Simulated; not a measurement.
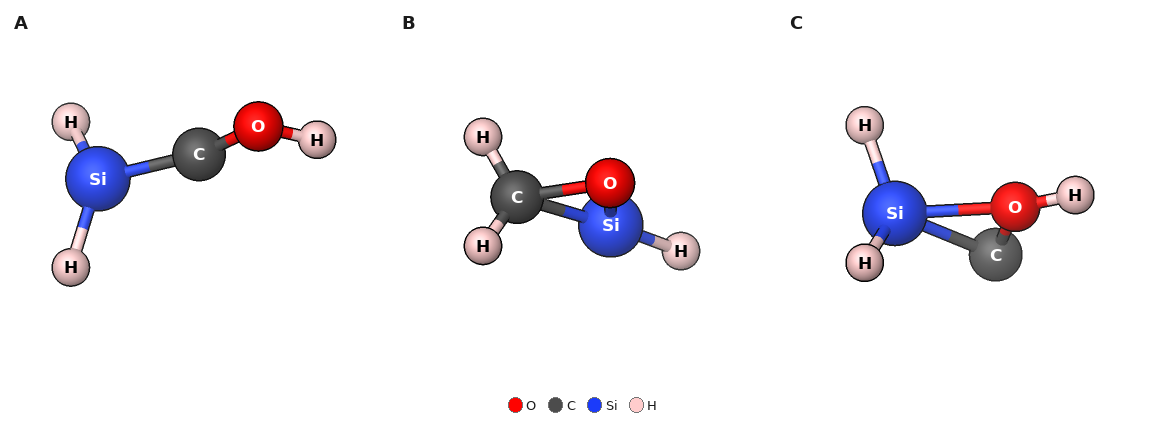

3 stationary structures of one formula. State: charge +1, singlet. Geometries: PBE0-D4/def2-TZVP. Electronic energies: B3LYP-D4/def2-TZVPP, without zero-point energy. No frequency run is at hand to confirm each as a minimum.

**Which is lowest in energy, and by how much?**

B is lowest (Cs); A lies 23.7 kcal/mol above it (Cs), C lies 54.6 kcal/mol above it (Cs).

Time and hardware: 3 timed runs behind this (B3LYP-D4/def2-TZVPP) took 1.4 to 6 s of wall time each, on 2 threads of AMD EPYC or Arm Neoverse V2. Shared hosts; development build.
